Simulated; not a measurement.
# K on Hf(0001): the work function

The potential energy of an electron, averaged over planes parallel to the surface, for a clean slab of Hf(0001) and one with K on its upper face (PBE). Zero is each slab's Fermi level.

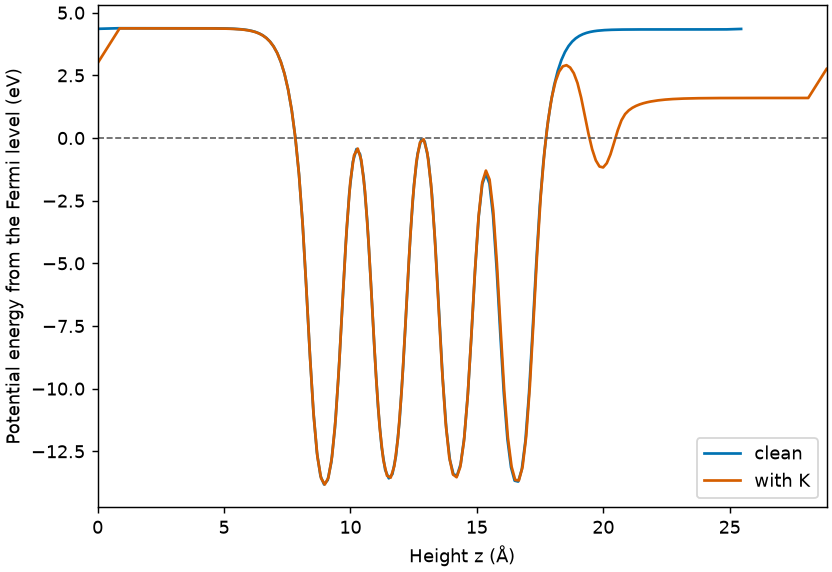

There is one K atom to 35.5 Å² of surface. K lowers the work function of the covered face from 4.33 to 1.60 eV; the bare lower face of the same slab stays at 4.37 eV. A drop means that the layer carries a dipole with its positive end outwards, of 0.54 e Å for each adsorbate. The slopes at the cell's edges are the counter-step of the dipole correction.

Values given without a source come from calculations.

What the underlying runs cost (PBE, cutoff 420 eV), all on 4 threads of Arm Neoverse V1, shared host:

| run | formula | atoms | k-mesh | wall time |
| --- | --- | --- | --- | --- |
| relaxation of atoms | Hf | 4 | 12×12×1 | 33 s |
| relaxation of atoms and DOS | KHf16 | 17 | 6×6×1 | 5.7 min |
